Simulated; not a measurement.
Molecular dynamics of C2H9OSi (part 1 of 3)

The run: molecular dynamics of C2H9OSi, multiplicity 2. Method and program: UKS B3LYP-D4/def2-SVP.

It belongs to a series of runs on one base structure; here: dynamics from the highest image of the converged band. Figures and captions count atoms from 1; the log counts them from 0 in places.

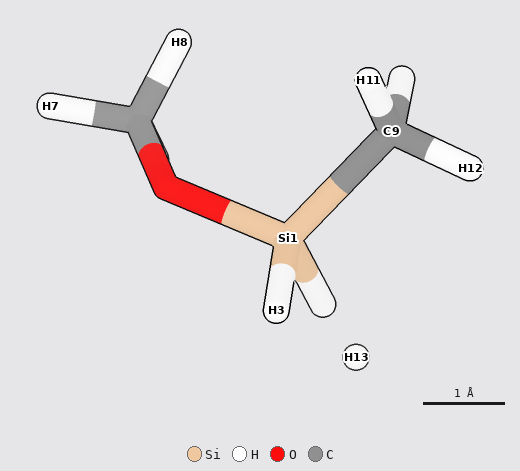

Figure 1. The starting structure (stick view, seen at a tilt; atoms are numbered from 1 in the order of the input). Bond lengths as drawn: C–H 1.10 to 1.11 Å, C–O 1.41 Å, C–Si 1.88 Å, H–Si 1.49 to 1.54 Å and O–Si 1.67 Å.

Input
```yaml
crystal:
  periodic: [false, false, false]
  atoms:
    - { symbol: Si, position_ang: [-0.022859, -0.040815, -0.205447] }
    - { symbol: H, position_ang: [-0.155876, 0.008039, 1.331017] }
    - { symbol: H, position_ang: [1.402854, 0.141092, -0.589033] }
    - { symbol: O, position_ang: [-0.839854, 1.253626, -0.867946] }
    - { symbol: C, position_ang: [-2.201654, 1.549801, -0.669017] }
    - { symbol: H, position_ang: [-2.453103, 1.645116, 0.404663] }
    - { symbol: H, position_ang: [-2.430378, 2.510042, -1.157644] }
    - { symbol: H, position_ang: [-2.864205, 0.779384, -1.107618] }
    - { symbol: C, position_ang: [-0.688599, -1.691144, -0.807424] }
    - { symbol: H, position_ang: [-1.736509, -1.840909, -0.500867] }
    - { symbol: H, position_ang: [-0.637961, -1.756659, -1.906604] }
    - { symbol: H, position_ang: [-0.094432, -2.519379, -0.386512] }
    - { symbol: H, position_ang: [-0.408424, 0.028706, 2.756733] }
magnetization:
  spin_polarized: true
  initial_magnetization: 1
basis:
  gaussian: { orbitals: def2-SVP }
hamiltonian:
  xc: b3lyp
  dispersion: d4
md:
  timestep: 0.5
  n_steps: 200
  ensemble: nve
  temperature: 100.0
  initial_velocities: maxwell_boltzmann
  seed: 7649
```

Hardware: 4 threads of Arm Neoverse V2, 24 GiB of memory available, shared host.

Run as:
```bash
dft run input.yaml --threads 4 --pin off --max-ram 5120MiB --backend cpu --events-out ev --progress --plain --runs-dir out
```

Log
```
Engine: dft, aarch64-unknown-linux-gnu
Functional definition: B3LYP
  parameter a0 = 0.2
  parameter ax = 0.72
  parameter ac = 0.81
  exchange = (1 - a0 - ax)*slater_x + ax*b88_x + a0*exact_x
  correlation = (1 - ac)*vwn_rpa_c + ac*lyp_c
1133 factors; integrals over basis functions are off by at most 6.1e-4 eV
mean field evaluation 1: about -12130.3508 eV, gradient 4.3e1 eV
mean field evaluation 2: about -12118.2663 eV, gradient 6.7e1 eV
mean field evaluation 4: about -12138.6202 eV, gradient 3.4e0 eV
mean field evaluation 8: about -12138.6924 eV, gradient 7.9e-2 eV
mean field evaluation 16: about -12138.6925 eV, gradient 4.5e-5 eV
mean field -12138.69248514 eV, -446.0887209278 hartree, gradient 4.5e-5 eV, S^2 0.753284; 0 other end points of the search recorded, 0 dependent functions left out
the calculation of the forces begins
reference -12138.69277117 eV, -446.0887314389 hartree; 22, 21 occupied and 83, 84 virtual orbitals, 1133 factors
md step     0: t =     0.00 fs  T =   100.0 K  F+E_penalty+E_count = -12139.05390797 eV  E_kin = 0.142186 eV  conserved = -12138.91172198 eV  (27 SCF iters)
these checks for a lower state are left out or cut short: starts, cluster_reference, orbital_swaps, neighbouring_geometries, increment
1133 factors; integrals over basis functions are off by at most 6.1e-4 eV
mean field -12138.68966600 eV, -446.0886173261 hartree, gradient 8.9e-6 eV, S^2 0.753309; 0 other end points of the search recorded, 0 dependent functions left out
the calculation of the forces begins
reference -12138.68995176 eV, -446.0886278277 hartree; 22, 21 occupied and 83, 84 virtual orbitals, 1133 factors
md step     1: t =     0.50 fs  T =    98.1 K  F+E_penalty+E_count = -12139.05122092 eV  E_kin = 0.139542 eV  conserved = -12138.91167844 eV  (26 SCF iters)
[... from here on the SCF iterations and repeated set-up lines of each step are left out, up to the last step ...]
md step     2: t =     1.00 fs  T =    93.0 K  F+E_penalty+E_count = -12139.04380301 eV  E_kin = 0.132239 eV  conserved = -12138.91156445 eV  (26 SCF iters)
md step     3: t =     1.50 fs  T =    85.8 K  F+E_penalty+E_count = -12139.03344104 eV  E_kin = 0.122026 eV  conserved = -12138.91141512 eV  (26 SCF iters)
md step     4: t =     2.00 fs  T =    78.2 K  F+E_penalty+E_count = -12139.02248238 eV  E_kin = 0.111209 eV  conserved = -12138.91127364 eV  (25 SCF iters)
md step     5: t =     2.50 fs  T =    71.7 K  F+E_penalty+E_count = -12139.01315475 eV  E_kin = 0.101976 eV  conserved = -12138.91117858 eV  (25 SCF iters)
md step     6: t =     3.00 fs  T =    67.4 K  F+E_penalty+E_count = -12139.00695731 eV  E_kin = 0.095804 eV  conserved = -12138.91115318 eV  (24 SCF iters)
md step     7: t =     3.50 fs  T =    65.5 K  F+E_penalty+E_count = -12139.00429485 eV  E_kin = 0.093096 eV  conserved = -12138.91119905 eV  (25 SCF iters)
md step     8: t =     4.00 fs  T =    65.5 K  F+E_penalty+E_count = -12139.00445086 eV  E_kin = 0.093154 eV  conserved = -12138.91129684 eV  (25 SCF iters)
md step     9: t =     4.50 fs  T =    66.4 K  F+E_penalty+E_count = -12139.00589053 eV  E_kin = 0.094478 eV  conserved = -12138.91141285 eV  (24 SCF iters)
md step    10: t =     5.00 fs  T =    67.0 K  F+E_penalty+E_count = -12139.00679332 eV  E_kin = 0.095285 eV  conserved = -12138.91150882 eV  (25 SCF iters)
md step    11: t =     5.50 fs  T =    66.2 K  F+E_penalty+E_count = -12139.00565841 eV  E_kin = 0.094106 eV  conserved = -12138.91155232 eV  (24 SCF iters)
md step    12: t =     6.00 fs  T =    63.5 K  F+E_penalty+E_count = -12139.00181285 eV  E_kin = 0.090286 eV  conserved = -12138.91152681 eV  (25 SCF iters)
md step    13: t =     6.50 fs  T =    59.2 K  F+E_penalty+E_count = -12138.99566817 eV  E_kin = 0.084231 eV  conserved = -12138.91143765 eV  (25 SCF iters)
md step    14: t =     7.00 fs  T =    54.4 K  F+E_penalty+E_count = -12138.98862791 eV  E_kin = 0.077315 eV  conserved = -12138.91131315 eV  (26 SCF iters)
md step    15: t =     7.50 fs  T =    50.2 K  F+E_penalty+E_count = -12138.98263956 eV  E_kin = 0.071443 eV  conserved = -12138.91119692 eV  (25 SCF iters)
md step    16: t =     8.00 fs  T =    48.1 K  F+E_penalty+E_count = -12138.97951432 eV  E_kin = 0.068382 eV  conserved = -12138.91113209 eV  (25 SCF iters)
md step    17: t =     8.50 fs  T =    48.6 K  F+E_penalty+E_count = -12138.98025466 eV  E_kin = 0.069110 eV  conserved = -12138.91114498 eV  (25 SCF iters)
md step    18: t =     9.00 fs  T =    51.6 K  F+E_penalty+E_count = -12138.98465329 eV  E_kin = 0.073421 eV  conserved = -12138.91123264 eV  (25 SCF iters)
md step    19: t =     9.50 fs  T =    56.2 K  F+E_penalty+E_count = -12138.99133846 eV  E_kin = 0.079974 eV  conserved = -12138.91136452 eV  (25 SCF iters)
md step    20: t =    10.00 fs  T =    61.0 K  F+E_penalty+E_count = -12138.99824613 eV  E_kin = 0.086750 eV  conserved = -12138.91149576 eV  (26 SCF iters)
md step    21: t =    10.50 fs  T =    64.5 K  F+E_penalty+E_count = -12139.00332143 eV  E_kin = 0.091739 eV  conserved = -12138.91158284 eV  (29 SCF iters)
md step    22: t =    11.00 fs  T =    65.8 K  F+E_penalty+E_count = -12139.00518506 eV  E_kin = 0.093583 eV  conserved = -12138.91160162 eV  (25 SCF iters)
md step    23: t =    11.50 fs  T =    64.7 K  F+E_penalty+E_count = -12139.00352641 eV  E_kin = 0.091976 eV  conserved = -12138.91155041 eV  (26 SCF iters)
md step    24: t =    12.00 fs  T =    61.7 K  F+E_penalty+E_count = -12138.99913095 eV  E_kin = 0.087681 eV  conserved = -12138.91145011 eV  (26 SCF iters)
md step    25: t =    12.50 fs  T =    57.8 K  F+E_penalty+E_count = -12138.99355961 eV  E_kin = 0.082225 eV  conserved = -12138.91133455 eV  (25 SCF iters)
md step    26: t =    13.00 fs  T =    54.4 K  F+E_penalty+E_count = -12138.98861360 eV  E_kin = 0.077372 eV  conserved = -12138.91124154 eV  (25 SCF iters)
md step    27: t =    13.50 fs  T =    52.4 K  F+E_penalty+E_count = -12138.98575309 eV  E_kin = 0.074555 eV  conserved = -12138.91119853 eV  (24 SCF iters)
md step    28: t =    14.00 fs  T =    52.4 K  F+E_penalty+E_count = -12138.98565771 eV  E_kin = 0.074441 eV  conserved = -12138.91121667 eV  (24 SCF iters)
md step    29: t =    14.50 fs  T =    54.0 K  F+E_penalty+E_count = -12138.98804762 eV  E_kin = 0.076760 eV  conserved = -12138.91128781 eV  (25 SCF iters)
md step    30: t =    15.00 fs  T =    56.6 K  F+E_penalty+E_count = -12138.99180917 eV  E_kin = 0.080421 eV  conserved = -12138.91138790 eV  (25 SCF iters)
md step    31: t =    15.50 fs  T =    59.0 K  F+E_penalty+E_count = -12138.99537346 eV  E_kin = 0.083889 eV  conserved = -12138.91148437 eV  (25 SCF iters)
md step    32: t =    16.00 fs  T =    60.3 K  F+E_penalty+E_count = -12138.99723140 eV  E_kin = 0.085686 eV  conserved = -12138.91154518 eV  (25 SCF iters)
md step    33: t =    16.50 fs  T =    59.7 K  F+E_penalty+E_count = -12138.99643960 eV  E_kin = 0.084892 eV  conserved = -12138.91154777 eV  (24 SCF iters)
md step    34: t =    17.00 fs  T =    57.3 K  F+E_penalty+E_count = -12138.99297414 eV  E_kin = 0.081488 eV  conserved = -12138.91148614 eV  (25 SCF iters)
md step    35: t =    17.50 fs  T =    53.8 K  F+E_penalty+E_count = -12138.98781759 eV  E_kin = 0.076442 eV  conserved = -12138.91137579 eV  (25 SCF iters)
md step    36: t =    18.00 fs  T =    50.3 K  F+E_penalty+E_count = -12138.98271604 eV  E_kin = 0.071467 eV  conserved = -12138.91124950 eV  (24 SCF iters)
md step    37: t =    18.50 fs  T =    48.2 K  F+E_penalty+E_count = -12138.97964967 eV  E_kin = 0.068499 eV  conserved = -12138.91115059 eV  (25 SCF iters)
md step    38: t =    19.00 fs  T =    48.6 K  F+E_penalty+E_count = -12138.98015993 eV  E_kin = 0.069044 eV  conserved = -12138.91111619 eV  (25 SCF iters)
md step    39: t =    19.50 fs  T =    51.8 K  F+E_penalty+E_count = -12138.98477713 eV  E_kin = 0.073615 eV  conserved = -12138.91116205 eV  (25 SCF iters)
md step    40: t =    20.00 fs  T =    57.3 K  F+E_penalty+E_count = -12138.99277861 eV  E_kin = 0.081503 eV  conserved = -12138.91127547 eV  (25 SCF iters)
md step    41: t =    20.50 fs  T =    64.0 K  F+E_penalty+E_count = -12139.00238627 eV  E_kin = 0.090967 eV  conserved = -12138.91141955 eV  (24 SCF iters)
md step    42: t =    21.00 fs  T =    70.2 K  F+E_penalty+E_count = -12139.01133460 eV  E_kin = 0.099786 eV  conserved = -12138.91154865 eV  (25 SCF iters)
md step    43: t =    21.50 fs  T =    74.5 K  F+E_penalty+E_count = -12139.01758710 eV  E_kin = 0.105964 eV  conserved = -12138.91162359 eV  (24 SCF iters)
md step    44: t =    22.00 fs  T =    76.2 K  F+E_penalty+E_count = -12139.01994729 eV  E_kin = 0.108322 eV  conserved = -12138.91162514 eV  (25 SCF iters)
md step    45: t =    22.50 fs  T =    75.1 K  F+E_penalty+E_count = -12139.01836503 eV  E_kin = 0.106807 eV  conserved = -12138.91155807 eV  (29 SCF iters)
md step    46: t =    23.00 fs  T =    72.0 K  F+E_penalty+E_count = -12139.01386725 eV  E_kin = 0.102419 eV  conserved = -12138.91144784 eV  (24 SCF iters)
md step    47: t =    23.50 fs  T =    68.1 K  F+E_penalty+E_count = -12139.00816448 eV  E_kin = 0.096833 eV  conserved = -12138.91133104 eV  (25 SCF iters)
md step    48: t =    24.00 fs  T =    64.6 K  F+E_penalty+E_count = -12139.00307989 eV  E_kin = 0.091836 eV  conserved = -12138.91124341 eV  (25 SCF iters)
md step    49: t =    24.50 fs  T =    62.4 K  F+E_penalty+E_count = -12138.99998894 eV  E_kin = 0.088780 eV  conserved = -12138.91120896 eV  (25 SCF iters)
md step    50: t =    25.00 fs  T =    62.0 K  F+E_penalty+E_count = -12138.99944091 eV  E_kin = 0.088207 eV  conserved = -12138.91123405 eV  (24 SCF iters)
md step    51: t =    25.50 fs  T =    63.1 K  F+E_penalty+E_count = -12139.00106077 eV  E_kin = 0.089756 eV  conserved = -12138.91130524 eV  (24 SCF iters)
md step    52: t =    26.00 fs  T =    64.9 K  F+E_penalty+E_count = -12139.00374410 eV  E_kin = 0.092347 eV  conserved = -12138.91139743 eV  (24 SCF iters)
md step    53: t =    26.50 fs  T =    66.5 K  F+E_penalty+E_count = -12139.00605630 eV  E_kin = 0.094577 eV  conserved = -12138.91147941 eV  (24 SCF iters)
md step    54: t =    27.00 fs  T =    67.0 K  F+E_penalty+E_count = -12139.00671973 eV  E_kin = 0.095195 eV  conserved = -12138.91152475 eV  (25 SCF iters)
md step    55: t =    27.50 fs  T =    65.8 K  F+E_penalty+E_count = -12139.00504038 eV  E_kin = 0.093524 eV  conserved = -12138.91151638 eV  (25 SCF iters)
md step    56: t =    28.00 fs  T =    63.1 K  F+E_penalty+E_count = -12139.00116172 eV  E_kin = 0.089706 eV  conserved = -12138.91145594 eV  (26 SCF iters)
md step    57: t =    28.50 fs  T =    59.6 K  F+E_penalty+E_count = -12138.99604438 eV  E_kin = 0.084682 eV  conserved = -12138.91136215 eV  (25 SCF iters)
md step    58: t =    29.00 fs  T =    56.2 K  F+E_penalty+E_count = -12138.99116398 eV  E_kin = 0.079897 eV  conserved = -12138.91126745 eV  (25 SCF iters)
md step    59: t =    29.50 fs  T =    54.0 K  F+E_penalty+E_count = -12138.98800090 eV  E_kin = 0.076794 eV  conserved = -12138.91120690 eV  (25 SCF iters)
md step    60: t =    30.00 fs  T =    53.7 K  F+E_penalty+E_count = -12138.98749834 eV  E_kin = 0.076295 eV  conserved = -12138.91120382 eV  (26 SCF iters)
md step    61: t =    30.50 fs  T =    55.2 K  F+E_penalty+E_count = -12138.98970264 eV  E_kin = 0.078443 eV  conserved = -12138.91126013 eV  (26 SCF iters)
md step    62: t =    31.00 fs  T =    57.9 K  F+E_penalty+E_count = -12138.99373625 eV  E_kin = 0.082381 eV  conserved = -12138.91135492 eV  (26 SCF iters)
md step    63: t =    31.50 fs  T =    61.0 K  F+E_penalty+E_count = -12138.99811811 eV  E_kin = 0.086664 eV  conserved = -12138.91145402 eV  (26 SCF iters)
md step    64: t =    32.00 fs  T =    63.1 K  F+E_penalty+E_count = -12139.00129624 eV  E_kin = 0.089773 eV  conserved = -12138.91152282 eV  (26 SCF iters)
md step    65: t =    32.50 fs  T =    63.8 K  F+E_penalty+E_count = -12139.00218546 eV  E_kin = 0.090646 eV  conserved = -12138.91153947 eV  (26 SCF iters)
md step    66: t =    33.00 fs  T =    62.6 K  F+E_penalty+E_count = -12139.00051306 eV  E_kin = 0.089012 eV  conserved = -12138.91150109 eV  (25 SCF iters)
md step    67: t =    33.50 fs  T =    60.1 K  F+E_penalty+E_count = -12138.99686642 eV  E_kin = 0.085443 eV  conserved = -12138.91142389 eV  (26 SCF iters)
md step    68: t =    34.00 fs  T =    57.0 K  F+E_penalty+E_count = -12138.99244375 eV  E_kin = 0.081107 eV  conserved = -12138.91133626 eV  (26 SCF iters)
md step    69: t =    34.50 fs  T =    54.4 K  F+E_penalty+E_count = -12138.98861218 eV  E_kin = 0.077344 eV  conserved = -12138.91126843 eV  (29 SCF iters)
md step    70: t =    35.00 fs  T =    52.9 K  F+E_penalty+E_count = -12138.98643461 eV  E_kin = 0.075192 eV  conserved = -12138.91124215 eV  (25 SCF iters)
md step    71: t =    35.50 fs  T =    52.8 K  F+E_penalty+E_count = -12138.98632777 eV  E_kin = 0.075064 eV  conserved = -12138.91126378 eV  (24 SCF iters)
md step    72: t =    36.00 fs  T =    53.9 K  F+E_penalty+E_count = -12138.98795661 eV  E_kin = 0.076633 eV  conserved = -12138.91132404 eV  (25 SCF iters)
md step    73: t =    36.50 fs  T =    55.5 K  F+E_penalty+E_count = -12138.99037707 eV  E_kin = 0.078975 eV  conserved = -12138.91140235 eV  (25 SCF iters)
md step    74: t =    37.00 fs  T =    56.9 K  F+E_penalty+E_count = -12138.99236015 eV  E_kin = 0.080887 eV  conserved = -12138.91147349 eV  (25 SCF iters)
md step    75: t =    37.50 fs  T =    57.2 K  F+E_penalty+E_count = -12138.99278851 eV  E_kin = 0.081273 eV  conserved = -12138.91151519 eV  (25 SCF iters)
md step    76: t =    38.00 fs  T =    55.9 K  F+E_penalty+E_count = -12138.99101267 eV  E_kin = 0.079500 eV  conserved = -12138.91151308 eV  (25 SCF iters)
md step    77: t =    38.50 fs  T =    53.2 K  F+E_penalty+E_count = -12138.98707776 eV  E_kin = 0.075613 eV  conserved = -12138.91146502 eV  (24 SCF iters)
md step    78: t =    39.00 fs  T =    49.5 K  F+E_penalty+E_count = -12138.98175505 eV  E_kin = 0.070373 eV  conserved = -12138.91138245 eV  (26 SCF iters)
md step    79: t =    39.50 fs  T =    45.8 K  F+E_penalty+E_count = -12138.97635457 eV  E_kin = 0.065065 eV  conserved = -12138.91128971 eV  (25 SCF iters)
md step    80: t =    40.00 fs  T =    43.0 K  F+E_penalty+E_count = -12138.97234586 eV  E_kin = 0.061131 eV  conserved = -12138.91121528 eV  (25 SCF iters)
md step    81: t =    40.50 fs  T =    42.0 K  F+E_penalty+E_count = -12138.97089895 eV  E_kin = 0.059714 eV  conserved = -12138.91118487 eV  (25 SCF iters)
md step    82: t =    41.00 fs  T =    43.1 K  F+E_penalty+E_count = -12138.97249004 eV  E_kin = 0.061280 eV  conserved = -12138.91120976 eV  (24 SCF iters)
md step    83: t =    41.50 fs  T =    46.0 K  F+E_penalty+E_count = -12138.97672836 eV  E_kin = 0.065446 eV  conserved = -12138.91128254 eV  (25 SCF iters)
md step    84: t =    42.00 fs  T =    50.0 K  F+E_penalty+E_count = -12138.98247335 eV  E_kin = 0.071094 eV  conserved = -12138.91137954 eV  (25 SCF iters)
md step    85: t =    42.50 fs  T =    54.0 K  F+E_penalty+E_count = -12138.98820157 eV  E_kin = 0.076732 eV  conserved = -12138.91146923 eV  (25 SCF iters)
md step    86: t =    43.00 fs  T =    56.9 K  F+E_penalty+E_count = -12138.99249057 eV  E_kin = 0.080964 eV  conserved = -12138.91152613 eV  (24 SCF iters)
md step    87: t =    43.50 fs  T =    58.3 K  F+E_penalty+E_count = -12138.99443690 eV  E_kin = 0.082902 eV  conserved = -12138.91153522 eV  (24 SCF iters)
md step    88: t =    44.00 fs  T =    57.9 K  F+E_penalty+E_count = -12138.99388345 eV  E_kin = 0.082384 eV  conserved = -12138.91149908 eV  (24 SCF iters)
md step    89: t =    44.50 fs  T =    56.2 K  F+E_penalty+E_count = -12138.99138166 eV  E_kin = 0.079947 eV  conserved = -12138.91143492 eV  (25 SCF iters)
md step    90: t =    45.00 fs  T =    53.8 K  F+E_penalty+E_count = -12138.98792577 eV  E_kin = 0.076558 eV  conserved = -12138.91136746 eV  (25 SCF iters)
md step    91: t =    45.50 fs  T =    51.5 K  F+E_penalty+E_count = -12138.98456853 eV  E_kin = 0.073249 eV  conserved = -12138.91131952 eV  (25 SCF iters)
md step    92: t =    46.00 fs  T =    49.8 K  F+E_penalty+E_count = -12138.98206443 eV  E_kin = 0.070760 eV  conserved = -12138.91130474 eV  (25 SCF iters)
md step    93: t =    46.50 fs  T =    48.8 K  F+E_penalty+E_count = -12138.98065870 eV  E_kin = 0.069336 eV  conserved = -12138.91132265 eV  (29 SCF iters)
md step    94: t =    47.00 fs  T =    48.3 K  F+E_penalty+E_count = -12138.98007959 eV  E_kin = 0.068716 eV  conserved = -12138.91136312 eV  (26 SCF iters)
md step    95: t =    47.50 fs  T =    48.0 K  F+E_penalty+E_count = -12138.97969977 eV  E_kin = 0.068290 eV  conserved = -12138.91140970 eV  (25 SCF iters)
md step    96: t =    48.00 fs  T =    47.4 K  F+E_penalty+E_count = -12138.97879686 eV  E_kin = 0.067352 eV  conserved = -12138.91144479 eV  (26 SCF iters)
md step    97: t =    48.50 fs  T =    46.0 K  F+E_penalty+E_count = -12138.97682737 eV  E_kin = 0.065372 eV  conserved = -12138.91145555 eV  (26 SCF iters)
md step    98: t =    49.00 fs  T =    43.7 K  F+E_penalty+E_count = -12138.97363447 eV  E_kin = 0.062198 eV  conserved = -12138.91143615 eV  (26 SCF iters)
md step    99: t =    49.50 fs  T =    40.9 K  F+E_penalty+E_count = -12138.96953660 eV  E_kin = 0.058146 eV  conserved = -12138.91139072 eV  (26 SCF iters)
md step   100: t =    50.00 fs  T =    37.9 K  F+E_penalty+E_count = -12138.96525940 eV  E_kin = 0.053926 eV  conserved = -12138.91133294 eV  (26 SCF iters)
md step   101: t =    50.50 fs  T =    35.5 K  F+E_penalty+E_count = -12138.96171756 eV  E_kin = 0.050435 eV  conserved = -12138.91128223 eV  (25 SCF iters)
md step   102: t =    51.00 fs  T =    34.1 K  F+E_penalty+E_count = -12138.95970846 eV  E_kin = 0.048451 eV  conserved = -12138.91125705 eV  (25 SCF iters)
md step   103: t =    51.50 fs  T =    34.0 K  F+E_penalty+E_count = -12138.95962705 eV  E_kin = 0.048360 eV  conserved = -12138.91126703 eV  (26 SCF iters)
md step   104: t =    52.00 fs  T =    35.2 K  F+E_penalty+E_count = -12138.96131938 eV  E_kin = 0.050011 eV  conserved = -12138.91130832 eV  (26 SCF iters)
```

The B3LYP-D4/def2-SVP dynamics run behind this (13 atoms in its input) took 5 min of wall time on 4 threads of Arm Neoverse V2. The machine was shared with other jobs. The program was a development build.
